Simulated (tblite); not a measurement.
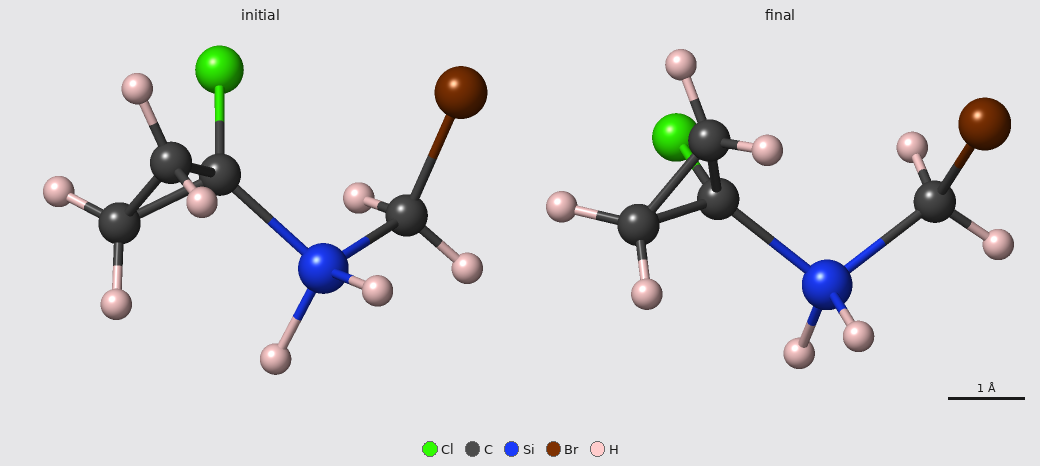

The structure of C4H8BrClSi before (left) and after (right) a relaxation, at one scale.

A ball-and-stick model, seen at a tilt.

Method: tblite 0.8.0, GFN2-xTB geometry optimisation, gas phase. 

**Describe what moved and what it gained.**

After 150 geometry steps the energy has fallen by 9.14 kcal/mol. The Cl atom moves most after the best rigid fit: 1.38 Å. By element the largest moves are Cl 1.38 Å, Br 1.15 Å, H 1.03 Å, Si 0.52 Å, C 0.51 Å. Among the contacts that change: Br–Cl 3.246 → 4.573 Å, C–H 1.115 → 1.079 Å, C–Si 1.874 → 1.909 Å, C–H 1.101 → 1.086 Å. Among the angles between lasting bonds that change: Si–C–C 112.8° → 123.0°, Cl–C–Si 116.6° → 110.2°, Si–C–H 107.3° → 113.3°. Among other motions, torsion angles change about C–Si by about 60°.

Cost: the GFN2-xTB geometry optimisation behind this (15 atoms in its input) took 2.2 s (wall time) on one thread of Arm Neoverse N1, with a peak memory of 0.18 GiB. The host was shared with other jobs, which can slow a run.
